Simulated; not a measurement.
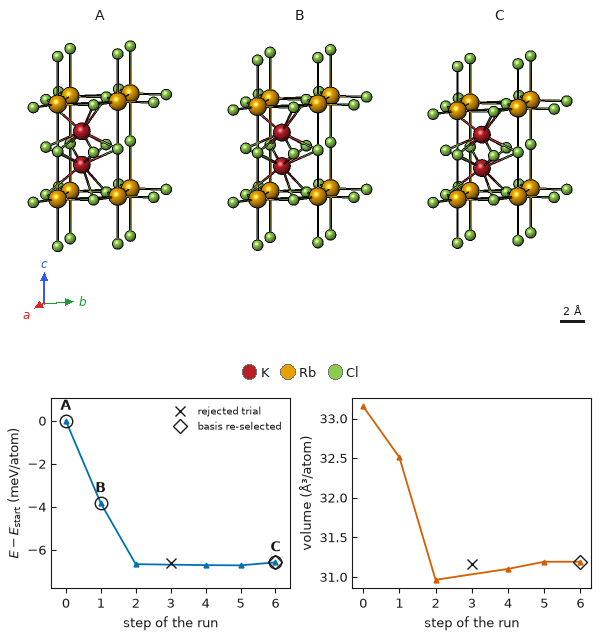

Frames of a relaxation of solid K2RbCl3 (built on the Ce2CuGe3-187 type type), marked on the history of the run. The picture is a ball-and-stick view of the cell of the calculation, seen slightly off an axis.

All numbers below come from DFT, r2SCAN+rVV10, plane waves, PAW. Settings: plane-wave cutoff 500 eV; k-point mesh 6 × 6 × 4; occupations fermi dirac; smearing width 0.03 eV; no spin polarisation; cell and atoms relaxed; force threshold 0.01 eV/Å; at most 120 steps.

> Describe the path.

The energy falls by 6.6 meV per atom in 4 accepted moves (6 points after the start). Largest force component: 0.046 eV/Å at the start, 0.0004 eV/Å at the end. The pressure goes from 0.02 to 0.00 GPa. The line search rejected the trial step at point 3 of the run. The SCF was repeated once at an unchanged geometry on a basis and grid sized afresh for the cell, which shifted the energy by 0.1 meV per atom at most. The largest moves relative to the cell, 0.10 Å, are those of K atoms. Rb and Cl stay in place. Cell: a = b 5.340 → 5.370 Å (+0.6 %), c 8.053 → 7.493 Å (−7.0 %). Volume −5.9 %. Some distances before and after: Cl–Rb 4.027 → 3.747 Å, Cl–K 4.040 → 3.877 Å, Cl–Rb 3.083 → 3.101 Å, Cl–K 3.393 → 3.410 Å. The space group stays P-6m2 (No. 187). From step 0 to 1: K atoms move most (0.04 Å), volume −1.9 %, energy −3.8 meV per atom. From step 1 to 6: K atoms move most (0.06 Å), volume −4.1 %, energy −2.7 meV per atom.

```csv
step,"E − E(0), meV/atom","largest force component, eV/Å","pressure, GPa","volume, Å³/atom",note
0,0.00,0.0456,0.02,33.153,
1,-3.83,0.0248,-0.07,32.511,
2,-6.66,0.0159,0.08,30.965,
3,-6.63,0.0571,-0.02,31.169,rejected
4,-6.71,0.0011,0.02,31.103,
5,-6.72,0.0004,0.00,31.193,
6,-6.58,0.0004,0.00,31.193,"same geometry, new basis"
```

Timing: the r2SCAN+rVV10 relaxation behind this (6 atoms in its input) took 3 min of wall time on 2 threads of Arm Neoverse N1, with a peak memory of 1.1 GiB. Launch command: `dft run input.yaml --threads 2 --pin off --max-ram 2211MiB --backend cpu --events-out ev --progress --plain --runs-dir out`. The host was shared, so the time is rough. The program was a development build.
